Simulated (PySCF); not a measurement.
**C₃H₈O₂Si₃: density, localisation and related maps**

Input

```
{"job": {"kind": "nmr", "xc": "PBE0", "basis": "pcSseg-1"}, "charge": 0, "multiplicity": 1}
C     -1.077231     2.400450     0.118306
C     -1.241474     1.244761    -0.159059
C     -1.371514    -0.145284    -0.457252
Si    -1.535225    -1.384951     1.017246
O     -0.173969    -2.148167     0.454847
Si     0.251466    -1.131770    -0.788866
O      1.593480    -0.320939    -0.447932
Si     2.360848     0.665644     0.598738
H     -0.973469     3.418158     0.348348
H     -2.135324    -0.283900    -1.223685
H     -1.284882    -0.838302     2.341447
H     -2.641203    -2.324265     0.910798
H      0.488510    -1.882241    -2.000690
H      3.601003    -0.046401     0.906183
H      2.577566     1.895578    -0.158285
H      1.553817     0.890572     1.795929
```

Run with:

```sh
OMP_NUM_THREADS=1 python probes_run.py task.json out
```

Geometry: GFN2-xTB.

These are results of PySCF 2.14.0, PBE0/pcSseg-1, SCF density, gas phase, non-relativistic, not measurements.

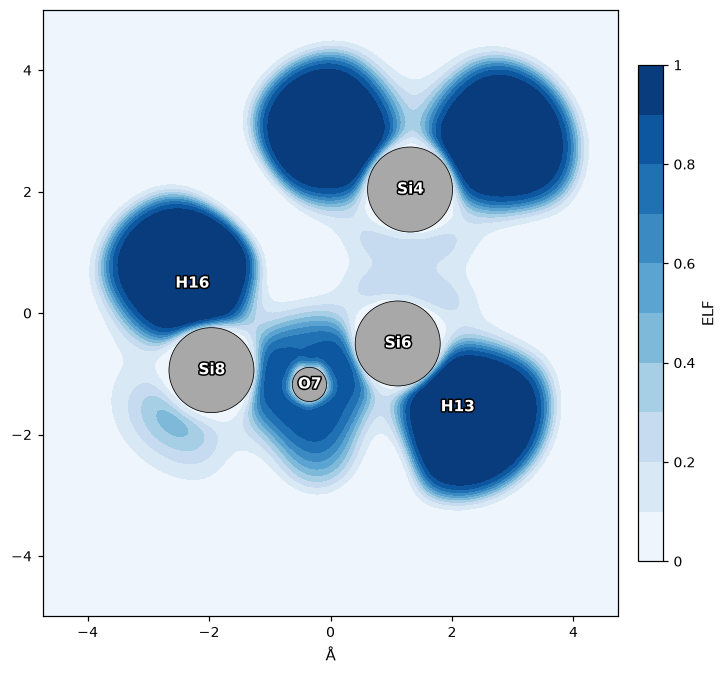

Figure 1. Electron localisation function on the plane of atoms O7, Si8 and H16. Grey discs cover the atomic cores.

Q: Describe what can be read from this map.

A:
- The plane passes through Si, O and H nuclei.
- Si–O (1.60 Å): the ELF peaks at about 0.85 between the atoms; a short, strongly polar bond.
- Si–O (1.63 Å): the ELF peaks at about 0.85 between the atoms, as expected for a polar covalent bond.
- Si–H (1.44 Å): the ELF climbs to about 1 towards the hydrogen, as it does in any bond to H.
- The ELF also peaks beside O7, away from the bonds: lone-pair regions.

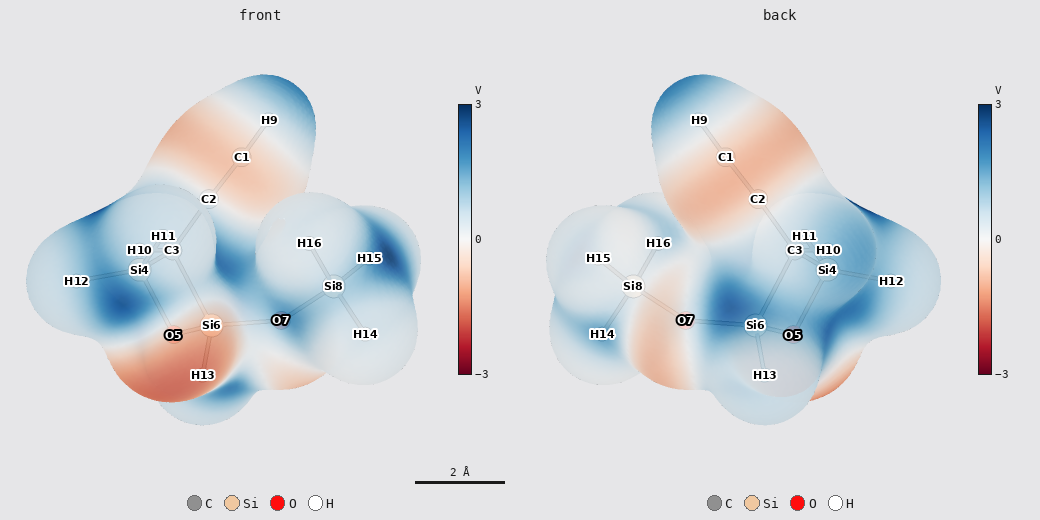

Figure 2. The electrostatic potential painted on the density surface at 0.004 e/bohr³, seen from the front and from behind; red is negative and blue positive.

Q: Describe the electrostatic potential map.

A: The most negative region (about −1.7 V) lies over O5, the most positive (about +2.7 V) over Si4 and Si8. O5 is a likely acceptor of a hydrogen bond.

Q: How polar is the molecule by this calculation?

A: Its dipole moment is 1.05 D.

The PBE0/pcSseg-1 NMR shielding run behind this (16 atoms in its input) took 37 s on one thread of Arm Neoverse V2, with a peak memory of 0.92 GiB. The host was shared with other jobs, which can slow a run.
